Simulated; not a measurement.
# Is the response still linear at 0.3 V/Å? 1T-SnS2 bilayer, AB

The dipole of a slab grows in proportion to a weak field along its normal. Does the weak-field slope carry to a strong field?

**Method.** Plane waves with PAW datasets (the program's set soft_1), PBE-D3(BJ); atoms held at their relaxed places, 18 Å of vacuum, dipole correction, cell area 11.64 Å², 18×18 k-points, smearing 0.05 eV. Without field the slab has a gap of 1.34 eV.

| run | field (V/Å) | dipole (e·Å) |
| --- | --- | --- |
| run 1 | −0.05 | −0.03093 |
| run 2 | 0.00 | 0.00000 |
| run 3 | 0.05 | 0.03094 |
| run 4 | 0.10 | 0.06186 |
| run 5 | 0.30 | ? |

**Question.** What value belongs in the row marked “?”, and how far can the other rows tell?

A least-squares line through the 4 rows shown has slope 0.618620 and intercept 0.000002; no row lies more than 0.00001 e·Å off it. A perfect conductor with that slope would be 180.95 × 0.61862 / 11.64 = 9.62 Å thick. At 0.30 it gives 0.618620 × 0.30 + 0.000002 = 0.18559 e·Å, beyond the rows fitted. Rounding and scatter of the rows alone allow about ±0.00003 e·Å there.

The run itself gives 0.18570 e·Å: a miss of +0.00011 e·Å. That is under 1 % of the induced dipole, so the response is still linear.

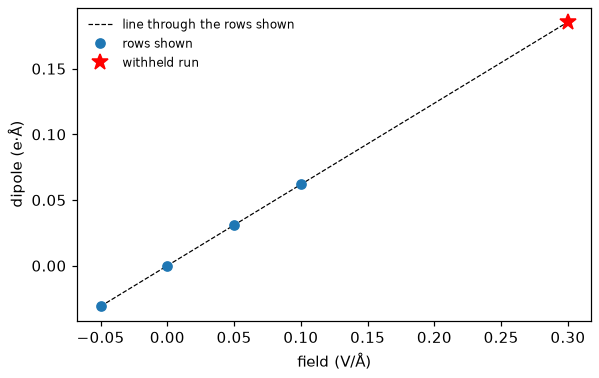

The fit and the withheld run.

**Limits.** Ions are held, so this is the electronic response. Of the series that stay linear within 1 %, this collection keeps about one in seven, and it keeps all that bend.

Measured cost of this study's runs, whether or not they are used above (SnS2, 6 atoms, cutoff 420 eV), all on 4 threads of Arm Neoverse V1, shared host:

| run | level | k-mesh | runs | wall time |
| --- | --- | --- | --- | --- |
| cell relaxation | PBE-D3(BJ) | 12×12×1 | 1 | 68 s |
| SCF, bands and DOS | PBE-D3(BJ) | 18×18×1 | 2 | 31 to 32 s each |
| SCF and bands | PBE-D3(BJ) | 18×18×1 | 4 | 20 to 21 s each |
| relaxation of atoms | PBE-D3(BJ) | 12×12×1 | 2 | 14 to 15 s each |
| SCF and bands | PBE, spin-orbit | 12×12×1 | 2 | 68 to 94 s each |
